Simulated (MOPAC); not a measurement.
# Single-point calculation of C$_{2}$H$_{5}$AlBCl (charge +1)

System: C$_{2}$H$_{5}$AlBCl, charge +1, multiplicity 2.
Method: PM3, unrestricted (MOPAC 23.2.5).

The geometry was optimised with PM3.

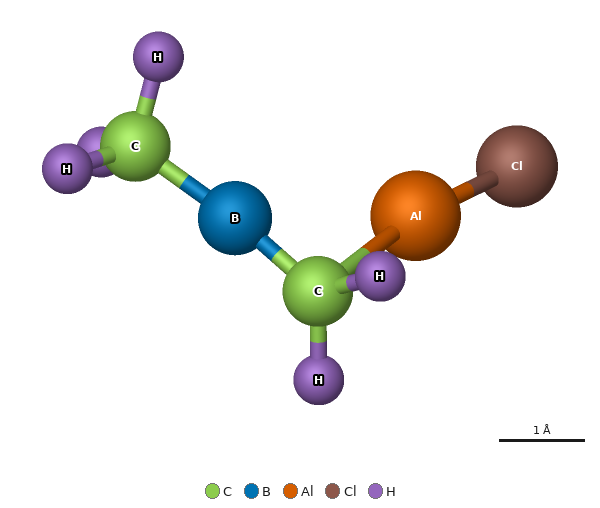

Fig. 1: The structure as given in the input (ball-and-stick view, seen at a tilt). Sticks mark near contacts. Bond lengths as drawn: Al–C 2.26 Å, Al–Cl 1.93 Å, B–C 1.34 to 1.46 Å and C–H 1.09 to 1.10 Å.

**Input file (mol.mop)**
```
PM3 DOUBLET 1SCF DISP CHARGE=1 AUX(PRECISION=6) THREADS=1


C     -1.338328 +1    -0.994621 +1     0.364402 +1
B      0.005094 +1    -0.434840 +1     0.249891 +1
C      1.302840 +1    -0.089964 +1     0.253462 +1
Al     0.678682 +1     1.752478 +1    -0.890595 +1
Cl     0.418003 +1     3.402754 +1    -1.865418 +1
H     -1.337701 +1    -1.980529 +1     0.852001 +1
H     -1.977672 +1    -0.317226 +1     0.957150 +1
H     -1.814297 +1    -1.097739 +1    -0.625077 +1
H      1.796108 +1     0.409721 +1     1.093302 +1
H      2.035371 +1    -0.481400 +1    -0.459382 +1
```

Hardware: 1 thread of Arm Neoverse N1, 98 GiB of memory available, shared host.

Launch command:
```bash
mopac mol.mop
```

**Output**
```
MOPAC v23.2.5
PM3 CALCULATION RESULTS

 *  PM3        - The PM3 Hamiltonian to be used
 *  DOUBLET    - SPIN STATE DEFINED AS A DOUBLET
 *
 *
 *
 *                 CHARGE ON SYSTEM = +1
 *
 *
 *
 *  1SCF       - DO 1 SCF AND THEN STOP
 *  THREADS=1  - MULTI-THREADING NOT USED
 *  AUX        - OUTPUT AUXILIARY INFORMATION
 *  DISP       - PRINT DISPERSION AND HYDROGEN BOND ENERGIES
PM3 DOUBLET 1SCF DISP CHARGE=1 AUX(PRECISION=6) THREADS=1

   ATOM   CHEMICAL          X               Y               Z
  NUMBER   SYMBOL      (ANGSTROMS)     (ANGSTROMS)     (ANGSTROMS)

     1       C         -1.33832800  *  -0.99462100  *   0.36440200  *
     2       B          0.00509400  *  -0.43484000  *   0.24989100  *
     3       C          1.30284000  *  -0.08996400  *   0.25346200  *
     4      Al          0.67868200  *   1.75247800  *  -0.89059500  *
     5      Cl          0.41800300  *   3.40275400  *  -1.86541800  *
     6       H         -1.33770100  *  -1.98052900  *   0.85200100  *
     7       H         -1.97767200  *  -0.31722600  *   0.95715000  *
     8       H         -1.81429700  *  -1.09773900  *  -0.62507700  *
     9       H          1.79610800  *   0.40972100  *   1.09330200  *
    10       H          2.03537100  *  -0.48140000  *  -0.45938200  *

          CARTESIAN COORDINATES

    NO.       ATOM           X           Y           Z

     1         C         -1.3383     -0.9946      0.3644
     2         B          0.0051     -0.4348      0.2499
     3         C          1.3028     -0.0900      0.2535
     4        Al          0.6787      1.7525     -0.8906
     5        Cl          0.4180      3.4028     -1.8654
     6         H         -1.3377     -1.9805      0.8520
     7         H         -1.9777     -0.3172      0.9572
     8         H         -1.8143     -1.0977     -0.6251
     9         H          1.7961      0.4097      1.0933
    10         H          2.0354     -0.4814     -0.4594

           Empirical Formula: C2 H5 B Al Cl  =    10 atoms

      MOLECULAR POINT GROUP   :   Cs

 DOUBLET STATE CALCULATION

          UHF CALCULATION, NO. OF ALPHA ELECTRONS =   13
                           NO. OF BETA  ELECTRONS =   12

 -------------------------------------------------------------------------------
 PM3 DOUBLET 1SCF DISP CHARGE=1 AUX(PRECISION=6) THREADS=1

     1SCF WAS SPECIFIED, SO BFGS WAS NOT USED
     SCF FIELD WAS ACHIEVED

                              PM3 CALCULATION

          FINAL HEAT OF FORMATION =        169.79325 KCAL/MOL =     710.41497 KJ/MOL

          TOTAL ENERGY            =     -17739.38072 KCAL/MOL = ELECTRONIC ENERGY + CORE-CORE REPULSION
          ENERGY OF ATOMS         =      17909.17397 KCAL/MOL
                              SUM =        169.79325 KCAL/MOL
          DISPERSION ENERGY       =          0.00000 KCAL/MOL
                              SUM =        169.79325 KCAL/MOL = FINAL HEAT OF FORMATION

          TOTAL ENERGY            =       -769.25235 EV
          ELECTRONIC ENERGY       =      -2136.46299 EV
          CORE-CORE REPULSION     =       1367.21063 EV
          COSMO AREA              =        144.12 SQUARE ANGSTROMS
          COSMO VOLUME            =        135.35 CUBIC ANGSTROMS

          IONIZATION POTENTIAL    =         13.842751 EV
          ALPHA SOMO LUMO (EV)    =        -13.843 -5.471
          BETA  SOMO LUMO (EV)    =        -15.126 -7.948
          NO. OF ALPHA ELECTRONS  =         13
          NO. OF BETA  ELECTRONS  =         12
          MOLECULAR WEIGHT        =        102.3060         POINT GROUP:  Cs

          MOLECULAR DIMENSIONS (Angstroms)

            Atom       Atom       Distance
            H     6   Cl     5     6.28065
            H     9    H     8     3.97912
            H    10    H     7     3.17909

          SCF CALCULATIONS        =          1

          WALL-CLOCK TIME         =      0.109 SECONDS
          COMPUTATION TIME        =      0.105 SECONDS

   ATOM   CHEMICAL          X               Y               Z
  NUMBER   SYMBOL      (ANGSTROMS)     (ANGSTROMS)     (ANGSTROMS)

     1       C         -1.33832800  *  -0.99462100  *   0.36440200  *
     2       B          0.00509400  *  -0.43484000  *   0.24989100  *
     3       C          1.30284000  *  -0.08996400  *   0.25346200  *
     4      Al          0.67868200  *   1.75247800  *  -0.89059500  *
     5      Cl          0.41800300  *   3.40275400  *  -1.86541800  *
     6       H         -1.33770100  *  -1.98052900  *   0.85200100  *
     7       H         -1.97767200  *  -0.31722600  *   0.95715000  *
     8       H         -1.81429700  *  -1.09773900  *  -0.62507700  *
     9       H          1.79610800  *   0.40972100  *   1.09330200  *
    10       H          2.03537100  *  -0.48140000  *  -0.45938200  *

                             CARTESIAN COORDINATES

   1    C       -1.338328000    -0.994621000     0.364402000
   2    B        0.005094000    -0.434840000     0.249891000
   3    C        1.302840000    -0.089964000     0.253462000
   4   Al        0.678682000     1.752478000    -0.890595000
   5   Cl        0.418003000     3.402754000    -1.865418000
   6    H       -1.337701000    -1.980529000     0.852001000
   7    H       -1.977672000    -0.317226000     0.957150000
   8    H       -1.814297000    -1.097739000    -0.625077000
   9    H        1.796108000     0.409721000     1.093302000
  10    H        2.035371000    -0.481400000    -0.459382000

           Empirical Formula: C2 H5 B Al Cl  =    10 atoms

      MOLECULAR POINT GROUP   :   Cs

          ALPHA EIGENVALUES
 -60.82983 -37.22985 -33.82537 -21.77379 -20.00897 -19.33197 -18.31961 -18.25120
 -17.86163 -16.13270 -15.99116 -15.70929 -13.84275  -5.47069  -4.76920  -4.38156
  -4.11768  -3.05170  -1.13458  -0.59052  -0.29261  -0.14676   0.13707   0.24474
   0.35844

           BETA EIGENVALUES
 -59.29995 -37.21433 -33.80442 -21.74822 -20.01113 -19.21934 -18.34539 -18.09080
 -17.87370 -16.00416 -15.99661 -15.12552  -7.94798  -4.54031  -4.17288  -3.88335
  -2.99363  -1.72665  -1.13389  -0.57749  -0.31423  -0.15019   0.12579   0.23924
   0.39887

              NET ATOMIC CHARGES AND DIPOLE CONTRIBUTIONS

  ATOM NO.   TYPE          CHARGE      No. of ELECS.   s-Pop       p-Pop
    1          C          -0.100987        4.1010     1.08249     3.01850
    2          B          -0.135329        3.1353     1.08966     2.04567
    3          C          -0.283817        4.2838     1.13722     3.14659
    4         Al           0.832677        2.1673     1.29758     0.86974
    5         Cl          -0.041857        7.0419     1.95943     5.08243
    6          H           0.128682        0.8713     0.87132
    7          H           0.122361        0.8776     0.87764
    8          H           0.116557        0.8834     0.88344
    9          H           0.181505        0.8185     0.81850
   10          H           0.180210        0.8198     0.81979
 DIPOLE           X         Y         Z       TOTAL
 POINT-CHG.     0.346    -1.759     1.095     2.101
 HYBRID        -0.487    -0.449     0.073     0.666
 SUM           -0.141    -2.208     1.168     2.502

          ATOMIC ORBITAL ELECTRON POPULATIONS

     Atom    s        px        py        pz
    1  C   1.08249   0.95895   1.03319   1.02636
    2  B   1.08966   0.92721   0.69218   0.42628
    3  C   1.13722   0.99461   1.09684   1.05514
    4 Al   1.29758   0.40790   0.24572   0.21612
    5 Cl   1.95943   1.89254   1.40595   1.78394
    6  H   0.87132
    7  H   0.87764
    8  H   0.88344
    9  H   0.81850
   10  H   0.81979

                    (SZ)    =    0.500000
                    (S**2)  =    1.011033

          ATOMIC ORBITAL SPIN POPULATIONS

    Atom   Total    s     px     py     pz
         Atomic
    1  C -0.0140 -0.002 -0.006 -0.004 -0.003
    2  B  0.1760  0.008  0.017  0.107  0.044
    3  C -0.1113 -0.004 -0.012 -0.065 -0.030
    4 Al  0.4035  0.266  0.106  0.004  0.027
    5 Cl  0.5096 -0.005  0.039  0.401  0.074
    6  H  0.0135  0.014
    7  H  0.0021  0.002
    8  H  0.0038  0.004
    9  H  0.0089  0.009
   10  H  0.0079  0.008

 *                    *
 * JOB ENDED NORMALLY *
 *                    *

 TOTAL JOB TIME:             0.12 SECONDS

 == MOPAC DONE ==
```

**Key numbers**

- outcome: converged
- total energy: −28.269502 hartree
- dispersion energy: 0.000000 hartree
- heat of formation: 169.79 kcal/mol
- basis functions: 25
- ⟨S²⟩: 1.011
- peak memory: 0.073 GiB

⟨S²⟩ is 1.01 against 0.75 for a pure state: the solution is spin-contaminated. MOPAC's energies along a path are heats of formation.
